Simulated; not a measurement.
# 1T-MgBr₂ bilayer from above and from the side

1T-MgBr₂ bilayer; a = 3.822 Å in the plane. Cell and atoms were relaxed with PBE with D3(BJ) dispersion.

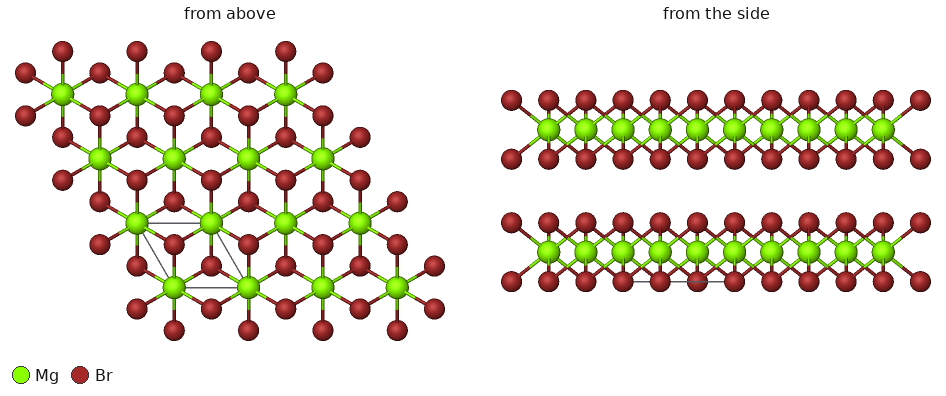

Two layers lie on one another. The gap between them, from the highest nuclei of one to the lowest of the next, measures 3.27 Å, and no bonds cross it. The closest atoms on its two sides are 3.94 Å apart. Around each Mg lie six Br, at the corners of an octahedron, 2.67–2.68 Å away. Seen from above, the upper and lower neighbours of Mg show at different places, turned by about 60°, which tells the octahedron from a prism.

Run time: 1.9 min on 4 threads of Intel Xeon at 2.50GHz (Skylake/Cascade Lake), shared host (cell relaxation, PBE-D3(BJ), MgBr2, 6 atoms, k-mesh 12×12×1, cutoff 420 eV).
